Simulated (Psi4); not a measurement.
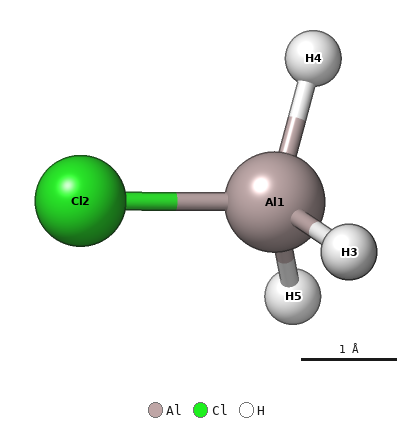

Figure 1. The structure (ball-and-stick view, seen at a tilt; atoms are numbered from 1 in the order of the input). Sticks mark near contacts.

## Single-point calculation, with input and output: AlH3Cl (charge −1)

AlH3Cl, charge −1, SMILES [AlH3-][Cl], computed with PBE0/6-31G, RKS (Psi4 1.11).

The geometry comes from this level: GFN2-xTB.

### Input (run.py)
```python
import psi4

psi4.set_memory('1600 MB')
psi4.set_num_threads(1)
psi4.core.set_output_file('alclh3.out', False)

with open('alclh3.xyz') as f:
    atoms = ''.join(f.readlines()[2:])
molecule = psi4.geometry('-1 1\n' + atoms + 'symmetry c1')

psi4.set_options({
    'basis': '6-31G',
    'puream': True,
    'e_convergence': 1e-09,
    'd_convergence': 1e-08,
    'scf_type': 'pk',
    'dft_radial_points': 99,
    'dft_spherical_points': 590,
})

e_tot, wfn = psi4.energy('pbe0', return_wfn=True)
psi4.oeprop(wfn, 'MAYER_INDICES', 'LOWDIN_CHARGES', 'DIPOLE')
print('E =', round(e_tot, 9))
```

### File alclh3.xyz
```
5
AlClH3
Al     0.109160    -0.000440    -0.082500
Cl    -1.562720    -0.002110     1.184250
H      0.226090     1.478490    -0.704190
H     -0.160190    -1.106410    -1.218300
H      1.387660    -0.369540     0.820730
```

Hardware: 1 thread of Intel Xeon (Granite Rapids), 16 GiB of memory available, shared host.

Run as:
```bash
python run.py
```

### Log
```
=> Loading Basis Set <=

    Name: 6-31G
    Role: ORBITAL
    Keyword: BASIS

         ---------------------------------------------------------
                                   SCF
                              RKS Reference
                        1 Threads,   1525 MiB Core
         ---------------------------------------------------------

  ==> Geometry <==

    Molecular point group: c1
    Full point group: C1

    Geometry (in Angstrom), charge = -1, multiplicity = 1:

       Center              X                  Y                   Z               Mass
    ------------   -----------------  -----------------  -----------------  -----------------
         AL           0.882336808115     0.000838918514    -0.668512618851    26.981538530000
         CL          -0.789543191885    -0.000831081486     0.598237381149    34.968852682000
         H            0.999266808115     1.479768918514    -1.290202618851     1.007825032230
         H            0.612986808115    -1.105131081486    -1.804312618851     1.007825032230
         H            2.160836808115    -0.368261081486     0.234717381149     1.007825032230

  Running in c1 symmetry.

  Rotational constants: A =      2.35793  B =      0.21480  C =      0.21479 [cm^-1]
  Rotational constants: A =  70688.82004  B =   6439.55870  C =   6439.22236 [MHz]
  Nuclear repulsion =   78.196689782907086

  Charge       = -1
  Multiplicity = 1
  Electrons    = 34
  Nalpha       = 17
  Nbeta        = 17

  ==> Algorithm <==

  SCF Algorithm Type is PK.
  DIIS enabled.
  MOM disabled.
  Fractional occupation disabled.
  Guess Type is SAD.
  Energy threshold   = 1.00e-09
  Density threshold  = 1.00e-08
  Integral threshold = 1.00e-12

  ==> Primary Basis <==

  Basis Set: 6-31G
    Blend: 6-31G
    Number of shells: 20
    Number of basis functions: 32
    Number of Cartesian functions: 32
    Spherical Harmonics?: true
    Max angular momentum: 1

  ==> DFT Potential <==

   => LibXC <=

    Version 7.1.2

   => Composite Functional: PBE0 <=

    PBE0 Hyb-GGA Exchange-Correlation Functional

    Deriv               =              1
    GGA                 =           TRUE
    Meta                =          FALSE

    Exchange Hybrid     =           TRUE
    MP2 Hybrid          =          FALSE

   => Exchange Functionals <=

    0.7500   Perdew, Burke & Ernzerhof

   => Exact (HF) Exchange <=

    0.2500               HF

   => Correlation Functionals <=

    1.0000   Perdew, Burke & Ernzerhof

   => LibXC Density Thresholds  <==

    XC_HYB_GGA_XC_PBEH:  1.00E-15

   => Molecular Quadrature <=

    Radial Scheme          =       TREUTLER
    Pruning Scheme         =           NONE
    Nuclear Scheme         =       TREUTLER

    Blocking Scheme        =         OCTREE
    BS radius alpha        =              1
    Pruning alpha          =              1
    Radial Points          =             99
    Spherical Points       =            590
    Total Points           =         278988
    Total Blocks           =           2081
    Max Points             =            256
    Max Functions          =             31
    Weights Tolerance      =       1.00E-15

  ==> Integral Setup <==

  Using in-core PK algorithm.
   Calculation information:
      Number of atoms:                   5
      Number of AO shells:              20
      Number of primitives:             64
      Number of atomic orbitals:        32
      Number of basis functions:        32

      Integral cutoff                 1.00e-12
      Number of threads:                 1

  Performing in-core PK
  Using 279312 doubles for integral storage.
  We computed 21304 shell quartets total.
  Whereas there are 22155 unique shell quartets.

  ==> DiskJK: Disk-Based J/K Matrices <==

    J tasked:                  Yes
    K tasked:                  Yes
    wK tasked:                  No
    Memory [MiB]:              927
    Schwarz Cutoff:          1E-12

  Cached 100.0% of DFT collocation blocks in 0.212 [GiB].

  Minimum eigenvalue in the overlap matrix is 3.2185810288E-02.
  Reciprocal condition number of the overlap matrix is 8.7962623058E-03.
    Using symmetric orthogonalization.

  ==> Pre-Iterations <==

  SCF Guess: Superposition of Atomic Densities via on-the-fly atomic UHF (no occupation information).

   -------------------------
    Irrep   Nso     Nmo
   -------------------------
     A         32      32
   -------------------------
    Total      32      32
   -------------------------

  ==> Iterations <==

                        Total Energy        Delta E     RMS |[F,P]|

   @RKS iter SAD:  -703.74013236535416   -7.03740e+02   0.00000e+00
   @RKS iter   1:  -704.13041116181637   -3.90279e-01   8.16965e-03 ADIIS/DIIS
   @RKS iter   2:  -704.16615521398876   -3.57441e-02   5.76087e-03 ADIIS/DIIS
   @RKS iter   3:  -704.18674200678436   -2.05868e-02   8.55615e-04 ADIIS/DIIS
   @RKS iter   4:  -704.18729685364121   -5.54847e-04   9.70023e-05 DIIS
   @RKS iter   5:  -704.18730487362131   -8.01998e-06   1.09552e-05 DIIS
   @RKS iter   6:  -704.18730498488981   -1.11268e-07   5.48880e-07 DIIS
   @RKS iter   7:  -704.18730498521154   -3.21734e-10   2.11222e-08 DIIS
   @RKS iter   8:  -704.18730498521120    3.41061e-13   1.82217e-09 DIIS
  Energy and wave function converged.

  ==> Post-Iterations <==

   Electrons on quadrature grid:
      Ntotal   =   33.9999998957 ; deviation = -1.043e-07

    Orbital Energies [Eh]
    ---------------------

    Doubly Occupied:

       1A   -101.466035     2A    -55.939521     3A     -9.300471
       4A     -7.032152     5A     -7.027221     6A     -7.027219
       7A     -3.973754     8A     -2.505126     9A     -2.501003
      10A     -2.501001    11A     -0.624655    12A     -0.250965
      13A     -0.151437    14A     -0.149279    15A     -0.149239
      16A     -0.087408    17A     -0.087288

    Virtual:

      18A      0.198224    19A      0.257940    20A      0.258086
      21A      0.291774    22A      0.343870    23A      0.389291
      24A      0.389417    25A      0.436532    26A      0.649277
      27A      0.696374    28A      0.696478    29A      0.853242
      30A      1.204058    31A      1.204136    32A      1.217284

    Final Occupation by Irrep:
              A
    DOCC [    17 ]
    NA   [    17 ]
    NB   [    17 ]

  @RKS Final Energy:  -704.18730498521120

   => Energetics <=

    Nuclear Repulsion Energy =             78.1966897829070859
    One-Electron Energy =               -1137.5564427113213242
    Two-Electron Energy =                 391.4413826690588962
    DFT Exchange-Correlation Energy =     -36.2689347258557362
    Empirical Dispersion Energy =           0.0000000000000000
    VV10 Nonlocal Energy =                  0.0000000000000000
    Total Energy =                       -704.1873049852111990

Computation Completed

Properties will be evaluated at   0.000000,   0.000000,   0.000000 [a0]

Properties computed using the SCF density matrix

 Multipole Moments:

 ------------------------------------------------------------------------------------
     Multipole            Electronic (a.u.)      Nuclear  (a.u.)        Total (a.u.)
 ------------------------------------------------------------------------------------

 L = 1.  Multiply by 2.5417464519 to convert [e a0] to [Debye]
 Dipole X            :         -4.1102142            3.4416347           -0.6685795
 Dipole Y            :         -0.0088495            0.0059608           -0.0028887
 Dipole Z            :          3.1159961           -2.6086279            0.5073682
 Magnitude           :                                                    0.8393029

 ------------------------------------------------------------------------------------

	total time  =          3 seconds =       0.05 minutes

Properties will be evaluated at   0.000000,   0.000000,   0.000000 [a0]
OEProp: No title given, name of density matrix used for the following properties is 'SCF density'

 Multipole Moments:

 ------------------------------------------------------------------------------------
     Multipole            Electronic (a.u.)      Nuclear  (a.u.)        Total (a.u.)
 ------------------------------------------------------------------------------------

 L = 1.  Multiply by 2.5417464519 to convert [e a0] to [Debye]
 Dipole X            :         -4.1102142            3.4416347           -0.6685795
 Dipole Y            :         -0.0088495            0.0059608           -0.0028887
 Dipole Z            :          3.1159961           -2.6086279            0.5073682
 Magnitude           :                                                    0.8393029

 ------------------------------------------------------------------------------------
  Lowdin Charges: (a.u.)
   Center  Symbol    Alpha    Beta     Spin     Total
       1    AL     6.48144  6.48144  0.00000  0.03713
       2    CL     8.72345  8.72345  0.00000 -0.44689
       3     H     0.59840  0.59840  0.00000 -0.19680
       4     H     0.59835  0.59835  0.00000 -0.19670
       5     H     0.59837  0.59837  0.00000 -0.19674

  Total alpha = 17.00000, Total beta = 17.00000, Total charge = -1.00000

  Mayer Bond Indices:

  Irrep: 1 Size: 5 x 5

                 1                   2                   3                   4                   5

    1     0.00000000000000     0.60606682744853     0.88023598839638     0.88020090976787     0.88000138364317
    2     0.60606682744853     0.00000000000000     0.00599723033252     0.00602239969757     0.00614472044948
    3     0.88023598839638     0.00599723033252     0.00000000000000     0.01174096136425     0.01176195043291
    4     0.88020090976787     0.00602239969757     0.01174096136425     0.00000000000000     0.01176929613001
    5     0.88000138364317     0.00614472044948     0.01176195043291     0.01176929613001     0.00000000000000

  Atomic Valences:

 #  #
 Irrep: 1
      1:    3.246505109255946
      2:    0.624231177928101
      3:    0.909736130526067
      4:    0.909733566959698
      5:    0.909677350655571
```

### Standard output
```
E = -704.187304985
```

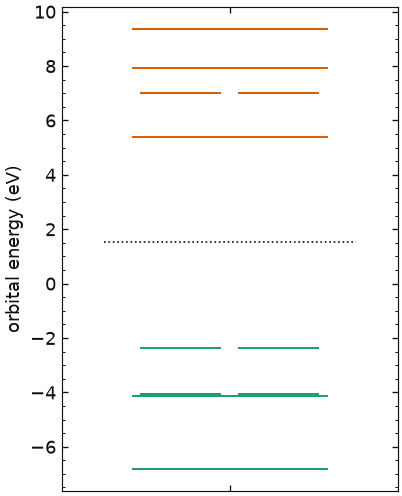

Figure 2. Orbital energies near the frontier; the dotted line parts filled from empty levels, and levels within 0.02 eV of each other stand side by side. Highest filled −2.38 eV, lowest empty 5.39 eV, 7.77 eV apart.

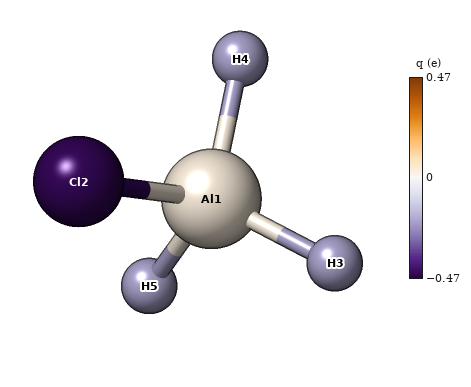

Figure 3. Löwdin charges, as the colour of each atom (ball-and-stick view, seen at a tilt; atoms are numbered from 1 in the order of the input). By element: Al +0.04, Cl −0.45 and H −0.20 e.

### Results in brief

- outcome: converged
- total energy: −704.187305 hartree
- basis functions: 32
- HOMO: −2.38 eV
- LUMO: 5.39 eV
- wall time: 3.9 s
- peak memory: 0.44 GiB
